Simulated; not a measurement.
**CH3F3O: a changed input and its effect**

System: CH3F3O.
Method of run A: RKS BHLYP-D4/def2-SVPD.

Text and figures count atoms from 1; the logs count them from 0 in places.

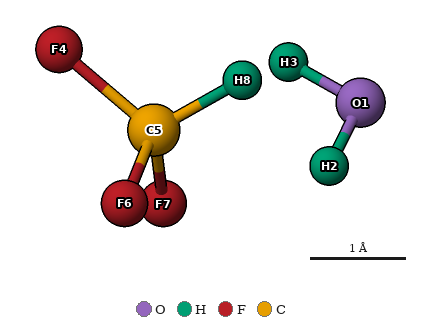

Fig. 1: The input geometry (ball-and-stick view, seen at a tilt; atoms are numbered from 1 in the order of the input). Bond lengths as drawn: C–F 1.32 to 1.33 Å, C–H 1.09 Å and H–O 0.95 Å.

Input, run A:
```yaml
crystal:
  periodic: [false, false, false]
  atoms:
    - { symbol: O, position_ang: [0.05796, -0.245449, -1.877983] }
    - { symbol: H, position_ang: [0.229736, 0.67615, -2.053045] }
    - { symbol: H, position_ang: [-0.532109, -0.276507, -1.132312] }
    - { symbol: F, position_ang: [-1.164673, -0.092382, 1.928051] }
    - { symbol: C, position_ang: [-0.054579, -0.057702, 1.208264] }
    - { symbol: F, position_ang: [0.064543, 1.16372, 0.694596] }
    - { symbol: F, position_ang: [0.972993, -0.263666, 2.016505] }
    - { symbol: H, position_ang: [-0.08051, -0.793479, 0.409711] }
basis:
  gaussian: { orbitals: def2-SVPD }
hamiltonian:
  xc: { name: BHLYP }
  dispersion: d4
output:
  forces: true
```

Launched with:
```bash
dft run input.yaml --threads 1 --pin off --max-ram 2560MiB --backend cpu --events-out ev --progress --plain --runs-dir out
```

Hardware: 1 thread of Arm Neoverse V2, 24 GiB of memory available, shared host.

Output (run A):
```
Engine: dft, aarch64-unknown-linux-gnu
Functional definition: BHLYP
  parameter a = 0.5
  exchange = (1 - a)*b88_x + a*exact_x
  correlation = lyp_c
1174 factors; their error is unknown
mean field evaluation 1: about -11265.6481 eV, gradient 5.6e1 eV
mean field evaluation 2: about -11264.2170 eV, gradient 6.4e1 eV
mean field evaluation 4: about -11270.7824 eV, gradient 1.8e0 eV
mean field evaluation 8: about -11270.7895 eV, gradient 3.5e-2 eV
mean field evaluation 16: about -11270.9448 eV, gradient 2.7e-5 eV
mean field -11270.94482120 eV, -414.1995824584 hartree, gradient 2.7e-5 eV, S^2 0.000000; 0 other end points of the search recorded, 0 dependent functions left out
the calculation of the forces begins
reference -11270.94500766 eV, -414.1995893106 hartree; 22, 22 occupied and 114, 114 virtual orbitals, 1174 factors
Total energy: -11271.03034151 eV, -414.2027252717 hartree
Atom 0 at     0.057960    -0.245449    -1.877983 Å, force     0.038391    -0.154810    -0.103627 eV/Å
Atom 1 at     0.229736     0.676150    -2.053045 Å, force    -0.053329    -0.031544     0.085555 eV/Å
Atom 2 at    -0.532109    -0.276507    -1.132312 Å, force    -0.125477     0.268360    -0.504331 eV/Å
Atom 3 at    -1.164673    -0.092382     1.928051 Å, force     0.038603    -0.077717    -0.124205 eV/Å
Atom 4 at    -0.054579    -0.057702     1.208264 Å, force     0.191675     0.438324     0.557848 eV/Å
Atom 5 at     0.064543     1.163720     0.694596 Å, force    -0.063561    -0.166074     0.028604 eV/Å
Atom 6 at     0.972993    -0.263666     2.016505 Å, force    -0.167892    -0.082184    -0.220621 eV/Å
Atom 7 at    -0.080510    -0.793479     0.409711 Å, force     0.141589    -0.194354     0.280777 eV/Å
Dipole moment:    -0.126150     0.069535    -0.053654 e Å
```

For run B the input was changed thus:
```diff
-    - { symbol: O, position_ang: [0.05796, -0.245449, -1.877983] }
-    - { symbol: H, position_ang: [0.229736, 0.67615, -2.053045] }
-    - { symbol: H, position_ang: [-0.532109, -0.276507, -1.132312] }
+    - { symbol: O, position_ang: [0.051267, -0.234283, -1.694445] }
+    - { symbol: H, position_ang: [-0.016029, 0.710926, -1.801912] }
+    - { symbol: H, position_ang: [0.924403, -0.409685, -1.359723] }
```

Predict how the results change.

With the same method and basis, run B lies 3.1 kcal/mol lower. The largest force goes from 0.735 to 0.329 eV/Å.

Output (run B):
```
Engine: dft, aarch64-unknown-linux-gnu
Functional definition: BHLYP
  parameter a = 0.5
  exchange = (1 - a)*b88_x + a*exact_x
  correlation = lyp_c
1174 factors; their error is unknown
mean field evaluation 1: about -11265.9716 eV, gradient 5.6e1 eV
mean field evaluation 2: about -11264.7921 eV, gradient 6.2e1 eV
mean field evaluation 4: about -11270.9165 eV, gradient 1.7e0 eV
mean field evaluation 8: about -11270.9213 eV, gradient 3.2e-2 eV
mean field evaluation 16: about -11271.0779 eV, gradient 2.6e-5 eV
mean field -11271.07786728 eV, -414.2044718116 hartree, gradient 2.6e-5 eV, S^2 0.000000; 0 other end points of the search recorded, 0 dependent functions left out
the calculation of the forces begins
reference -11271.07805086 eV, -414.2044785579 hartree; 22, 22 occupied and 114, 114 virtual orbitals, 1174 factors
Total energy: -11271.16539220 eV, -414.2076882932 hartree
Atom 0 at     0.051267    -0.234283    -1.694445 Å, force    -0.089034    -0.152304    -0.246254 eV/Å
Atom 1 at    -0.016029     0.710926    -1.801912 Å, force     0.065217    -0.045125     0.047560 eV/Å
Atom 2 at     0.924403    -0.409685    -1.359723 Å, force     0.167684     0.139333    -0.246571 eV/Å
Atom 3 at    -1.164673    -0.092382     1.928051 Å, force     0.060530    -0.025338    -0.053876 eV/Å
Atom 4 at    -0.054579    -0.057702     1.208264 Å, force    -0.186898     0.132386     0.179986 eV/Å
Atom 5 at     0.064543     1.163720     0.694596 Å, force     0.032087    -0.063257     0.129592 eV/Å
Atom 6 at     0.972993    -0.263666     2.016505 Å, force     0.083152    -0.013579     0.025722 eV/Å
Atom 7 at    -0.080510    -0.793479     0.409711 Å, force    -0.132740     0.027884     0.163841 eV/Å
Dipole moment:     0.250612     0.018082    -0.225793 e Å
```

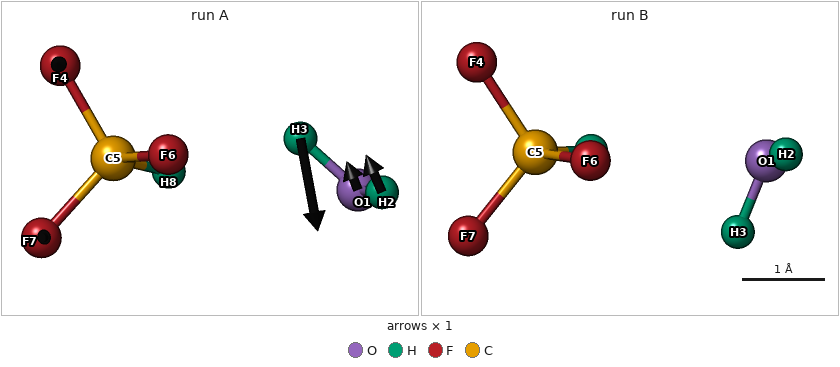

Fig. 2: The two input geometries at one scale (ball-and-stick view, seen at a tilt). The black arrows on the first give the shifts of the atoms after the best rigid fit, at true length. The largest move after the best rigid fit is that of H3, 1.17 Å. Largest moves by element: H 1.17 Å, O 0.39 Å, F 0.21 Å, C 0.08 Å.

The two runs side by side:

```csv
quantity,run A,run B
outcome,converged,converged
total energy (hartree),−414.202725,−414.207688
largest force (eV/Å),0.735,0.329
basis functions,136,136
wall time (shared host),4.1 s,4.2 s
```
